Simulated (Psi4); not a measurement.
## Single-point calculation, with input and output: C$_{2}$H$_{4}$Br$_{2}$

System: C$_{2}$H$_{4}$Br$_{2}$.
Method: DSD-PBEP86/6-31G*, RKS (Psi4 1.11).

A bond length was changed on purpose from its optimised value.

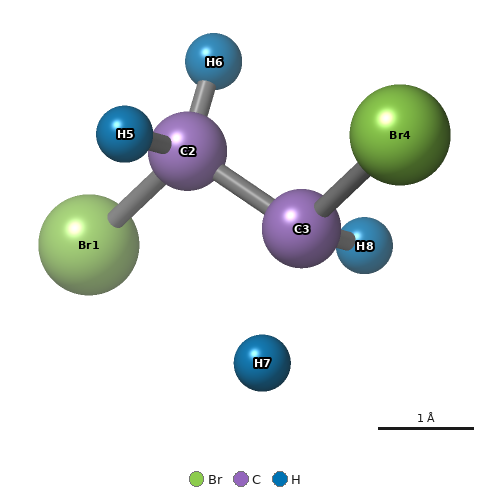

The input geometry (ball-and-stick view, seen at a tilt; atoms are numbered from 1 in the order of the input). Sticks are drawn by distance; a stretched bond gets none, so the picture shows separate pieces. Bond lengths as drawn: Br–C 1.95 Å, C–C 1.50 Å and C–H 1.09 Å.

The input (calc.in)
```
memory 2.2 GB

molecule {
  0 1
  Br
  C 1 R2
  C 2 R3 1 A3
  Br 3 R4 2 A4 1 D4
  H 2 R5 3 A5 4 D5
  H 2 R6 5 A6 3 D6
  H 3 R7 2 A7 5 D7
  H 3 R8 2 A8 5 D8

  R2 = 1.94769
  R3 = 1.500213
  A3 = 108.9699
  R4 = 1.94768
  A4 = 108.9702
  D4 = 179.99948
  R5 = 1.087041
  A5 = 112.20527
  D5 = -62.22229
  R6 = 1.087048
  A6 = 109.99831
  D6 = -125.658
  R7 = 1.6306
  A7 = 112.20517
  D7 = 55.55633
  R8 = 1.087052
  A8 = 112.20485
  D8 = 179.99938
  symmetry c1
  no_reorient
  no_com
}

set globals {
  puream true
  e_convergence 1e-09
  d_convergence 1e-08
  scf_type pk
  dft_radial_points 99
  dft_spherical_points 590
  num_frozen_docc 20
}

e_tot, wfn = energy('dsd-pbep86/6-31G*', return_wfn=True)
```

Run on 1 thread of INTEL XEON PLATINUM @ 2.30GHz (Emerald Rapids), 24 GiB of memory available, shared host.

Launch command:
```bash
psi4 calc.in calc.out -n 1
```

Log
```
Psi4 1.11 release

   => Loading Basis Set <=

    Name: 6-31G*
    Role: ORBITAL
    Keyword: BASIS

         ---------------------------------------------------------
                                   SCF
                              RKS Reference
                        1 Threads,   2098 MiB Core
         ---------------------------------------------------------

  ==> Geometry <==

    Molecular point group: c1
    Full point group: C1

    Geometry (in Angstrom), charge = 0, multiplicity = 1:

       Center              X                  Y                   Z               Mass
    ------------   -----------------  -----------------  -----------------  -----------------
         BR           0.002407085776     0.710838946392    -2.190683247244    78.918337600000
         C            0.002407085776     0.710838946392    -0.242993247244    12.000000000000
         C            0.002407085776    -0.707896706108     0.244683073377    12.000000000000
         BR           0.002423802305    -0.707906904161     2.192363073279    78.918337600000
         H           -0.888032510618     1.251820581673     0.067029866638     1.007825032230
         H            0.892858547114     1.251816791901     0.067026945602     1.007825032230
         H           -1.333286393710    -1.519385005131    -0.220361042171     1.007825032230
         H            0.892853281495    -1.248880427326    -0.065356015468     1.007825032230

  Running in c1 symmetry.

  Rotational constants: A =      0.86497  B =      0.01990  C =      0.01964 [cm^-1]
  Rotational constants: A =  25931.03297  B =    596.72533  C =    588.89373 [MHz]
  Nuclear repulsion =  416.804667900532763

  Charge       = 0
  Multiplicity = 1
  Electrons    = 86
  Nalpha       = 43
  Nbeta        = 43

  ==> Algorithm <==

  SCF Algorithm Type is PK.
  DIIS enabled.
  MOM disabled.
  Fractional occupation disabled.
  Guess Type is SAD.
  Energy threshold   = 1.00e-09
  Density threshold  = 1.00e-08
  Integral threshold = 1.00e-12

  ==> Primary Basis <==

  Basis Set: 6-31G*
    Blend: 6-31G*
    Number of shells: 44
    Number of basis functions: 100
    Number of Cartesian functions: 108
    Spherical Harmonics?: true
    Max angular momentum: 2

  ==> DFT Potential <==

   => LibXC <=

    Version 7.1.2

   => Composite Functional: DSD-PBEP86 <=

    DSD-PBEP86 SCS Double Hybrid XC Functional (not dispersion corrected)

    Deriv               =              1
    GGA                 =           TRUE
    Meta                =          FALSE

    Exchange Hybrid     =           TRUE
    MP2 Hybrid          =           TRUE

   => Exchange Functionals <=

    0.2800     XC_GGA_X_PBE

   => Exact (HF) Exchange <=

    0.7200               HF

   => Correlation Functionals <=

    0.4400     XC_GGA_C_P86

   => MP2 Correlation <=

    MP2 SCS Hybrid      =           TRUE
    MP2 OS Alpha        =       0.510000
    MP2 SS Alpha        =       0.360000

   => LibXC Density Thresholds  <==

    XC_GGA_C_P86:  1.00E-15
    XC_GGA_X_PBE:  1.00E-15

   => Molecular Quadrature <=

    Radial Scheme          =       TREUTLER
    Pruning Scheme         =           NONE
    Nuclear Scheme         =       TREUTLER

    Blocking Scheme        =         OCTREE
    BS radius alpha        =              1
    Pruning alpha          =              1
    Radial Points          =             99
    Spherical Points       =            590
    Total Points           =         435422
    Total Blocks           =           3166
    Max Points             =            256
    Max Functions          =             80
    Weights Tolerance      =       1.00E-15

  ==> Integral Setup <==

  Using in-core PK algorithm.
   Calculation information:
      Number of atoms:                   8
      Number of AO shells:              44
      Number of primitives:            132
      Number of atomic orbitals:       108
      Number of basis functions:       100

      Integral cutoff                 1.00e-12
      Number of threads:                 1

  Performing in-core PK
  Using 25507550 doubles for integral storage.
  We computed 392644 shell quartets total.
  Whereas there are 490545 unique shell quartets.

  ==> DiskJK: Disk-Based J/K Matrices <==

    J tasked:                  Yes
    K tasked:                  Yes
    wK tasked:                  No
    Memory [MiB]:              762
    Schwarz Cutoff:          1E-12

  Cached 50.0% of DFT collocation blocks in 0.406 [GiB].

  Minimum eigenvalue in the overlap matrix is 8.7675895092E-03.
  Reciprocal condition number of the overlap matrix is 1.7832663862E-03.
    Using symmetric orthogonalization.

  ==> Pre-Iterations <==

  SCF Guess: Superposition of Atomic Densities via on-the-fly atomic UHF (no occupation information).

   -------------------------
    Irrep   Nso     Nmo
   -------------------------
     A        100     100
   -------------------------
    Total     100     100
   -------------------------

  ==> Iterations <==

                        Total Energy        Delta E     RMS |[F,P]|

   @RKS iter SAD: -5220.16468838620131   -5.22016e+03   0.00000e+00
   @RKS iter   1: -5223.50655874329277   -3.34187e+00   1.70936e-02 ADIIS/DIIS
   @RKS iter   2: -5223.78225986627240   -2.75701e-01   1.04900e-02 ADIIS/DIIS
   @RKS iter   3: -5223.92367548126913   -1.41416e-01   6.12056e-04 ADIIS/DIIS
   @RKS iter   4: -5223.92463653929553   -9.61058e-04   2.25024e-04 ADIIS/DIIS
   @RKS iter   5: -5223.92494308608457   -3.06547e-04   3.44444e-05 DIIS
   @RKS iter   6: -5223.92495392670389   -1.08406e-05   9.34502e-06 DIIS
   @RKS iter   7: -5223.92495480298567   -8.76282e-07   3.19729e-06 DIIS
   @RKS iter   8: -5223.92495490631336   -1.03328e-07   9.41596e-07 DIIS
   @RKS iter   9: -5223.92495491372210   -7.40874e-09   2.38561e-07 DIIS
   @RKS iter  10: -5223.92495491704994   -3.32784e-09   6.17832e-08 DIIS
   @RKS iter  11: -5223.92495491708269   -3.27418e-11   1.04391e-08 DIIS
   @RKS iter  12: -5223.92495491708087    1.81899e-12   3.08267e-09 DIIS
  Energy and wave function converged.

  ==> Post-Iterations <==

   Electrons on quadrature grid:
      Ntotal   =   85.9999984777 ; deviation = -1.522e-06

    Orbital Energies [Eh]
    ---------------------

    Doubly Occupied:

       1A   -487.511773     2A   -487.507134     3A    -64.266751
       4A    -64.262166     5A    -57.778470     6A    -57.776127
       7A    -57.776091     8A    -57.773875     9A    -57.771550
      10A    -57.771512    11A    -10.983493    12A    -10.944847
      13A     -9.469871    14A     -9.465295    15A     -7.156066
      16A     -7.151484    17A     -7.145710    18A     -7.145518
      19A     -7.141173    20A     -7.140965    21A     -3.004982
      22A     -3.001211    23A     -3.001039    24A     -3.000382
      25A     -2.996634    26A     -2.996448    27A     -2.991065
      28A     -2.991062    29A     -2.986534    30A     -2.986531
      31A     -1.041951    32A     -0.965992    33A     -0.867807
      34A     -0.762144    35A     -0.612717    36A     -0.553080
      37A     -0.535760    38A     -0.473881    39A     -0.436466
      40A     -0.383383    41A     -0.376035    42A     -0.374641
      43A     -0.363506

    Virtual:

      44A      0.050621    45A      0.065030    46A      0.111635
      47A      0.198295    48A      0.205561    49A      0.238674
      50A      0.269724    51A      0.361922    52A      0.369855
      53A      0.408428    54A      0.418014    55A      0.423240
      56A      0.449203    57A      0.462495    58A      0.495629
      59A      0.556677    60A      0.592532    61A      0.623862
      62A      0.641119    63A      0.679145    64A      0.725950
      65A      0.729158    66A      0.738425    67A      0.780267
      68A      0.853460    69A      0.859378    70A      0.902043
      71A      0.920543    72A      0.971347    73A      0.989941
      74A      1.008918    75A      1.028890    76A      1.071929
      77A      1.110482    78A      1.251834    79A      1.275709
      80A      1.537637    81A      1.664597    82A      1.739705
      83A      1.992511    84A      2.056034    85A      2.121495
      86A      2.266231    87A      2.375896    88A      2.415091
      89A      2.495027    90A      2.772134    91A      5.097489
      92A      5.104035    93A      5.105421    94A      5.114913
      95A      5.152135    96A      5.158144    97A      5.174752
      98A      5.192340    99A      5.323109   100A      5.368361

    Final Occupation by Irrep:
              A
    DOCC [    43 ]
    NA   [    43 ]
    NB   [    43 ]

  @RKS Final Energy: -5223.92495491708087

   => Energetics <=

    Nuclear Repulsion Energy =            416.8046679005327633
    One-Electron Energy =               -8099.4945672066905900
    Two-Electron Energy =                2513.9440358917572667
    DFT Exchange-Correlation Energy =     -55.1790915026805564
    Empirical Dispersion Energy =           0.0000000000000000
    VV10 Nonlocal Energy =                  0.0000000000000000
    Total Energy =                      -5223.9249549170808677

Computation Completed

Properties will be evaluated at   0.000000,   0.000000,   0.000000 [a0]

Properties computed using the SCF density matrix

 Multipole Moments:

 ------------------------------------------------------------------------------------
     Multipole            Electronic (a.u.)      Nuclear  (a.u.)        Total (a.u.)
 ------------------------------------------------------------------------------------

 L = 1.  Multiply by 2.5417464519 to convert [e a0] to [Debye]
 Dipole X            :          0.5366203           -0.4490763            0.0875440
 Dipole Y            :          0.3547866           -0.2727879            0.0819987
 Dipole Z            :          0.2469619           -0.1563321            0.0906298
 Magnitude           :                                                    0.1503379

 ------------------------------------------------------------------------------------

	total time  =         11 seconds =       0.18 minutes

   => Loading Basis Set <=

    Name: (6-31G* AUX)
    Role: RIFIT
    Keyword: DF_BASIS_MP2

	 --------------------------------------------------------
	                          DF-MP2
	      2nd-Order Density-Fitted Moller-Plesset Theory
	              RMP2 Wavefunction,   1 Threads

	 --------------------------------------------------------

   => Auxiliary Basis Set <=

  Basis Set: (6-31G* AUX)
    Blend: CC-PVDZ-RI
    Number of shells: 120
    Number of basis functions: 396
    Number of Cartesian functions: 482
    Spherical Harmonics?: true
    Max angular momentum: 4

	 --------------------------------------------------------
	                 NBF =   100, NAUX =   396
	 --------------------------------------------------------
	   CLASS    FOCC     OCC    AOCC    AVIR     VIR    FVIR
	   PAIRS      20      43      23      57      57       0
	 --------------------------------------------------------

	-----------------------------------------------------------
	 ==================> DF-MP2 Energies <====================
	-----------------------------------------------------------
	 Reference Energy          =   -5223.9249549170808677 [Eh]
	 Singles Energy            =      -0.0000000000000000 [Eh]
	 Same-Spin Energy          =      -0.2569481663302840 [Eh]
	 Opposite-Spin Energy      =      -0.6038155206363245 [Eh]
	 Correlation Energy        =      -0.8607636869666084 [Eh]
	 Total Energy              =   -5224.7857186040473607 [Eh]
	-----------------------------------------------------------
	 ================> DF-SCS-MP2 Energies <==================
	-----------------------------------------------------------
	 SCS Same-Spin Scale       =       0.3600000000000000 [-]
	 SCS Opposite-Spin Scale   =       0.5100000000000000 [-]
	 SCS Same-Spin Energy      =      -0.0925013398789022 [Eh]
	 SCS Opposite-Spin Energy  =      -0.3079459155245255 [Eh]
	 SCS Correlation Energy    =      -0.8102280135403507 [Eh]
	 SCS Total Energy          =   -5224.7351829306207947 [Eh]
	-----------------------------------------------------------

    DSD-PBEP86 Energy Summary
    -------------------------
    DFT Reference Energy                  = -5223.9249549170808677
    Scaled MP2 Correlation                =    -0.4004472554034277
    @Final double-hybrid DFT total energy = -5224.3254021724842460

	total time  =          0 seconds =       0.00 minutes

    Psi4 run time: 0:00:10.86
```

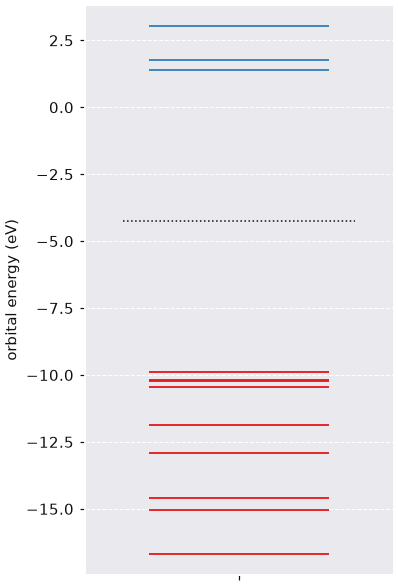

Orbital energies near the frontier; the dotted line parts filled from empty levels, and levels within 0.02 eV of each other stand side by side. Highest filled −9.89 eV, lowest empty 1.38 eV, 11.27 eV apart.

Results in brief

```json
{"quantity": "outcome", "value": "converged"}
{"quantity": "total energy", "value": "−5224.325402 hartree"}
{"quantity": "SCF energy", "value": "−5223.924955 hartree"}
{"quantity": "basis functions", "value": "100"}
{"quantity": "HOMO", "value": "−9.89 eV"}
{"quantity": "LUMO", "value": "1.38 eV"}
{"quantity": "wall time", "value": "12 s"}
{"quantity": "peak memory", "value": "0.86 GiB"}
```
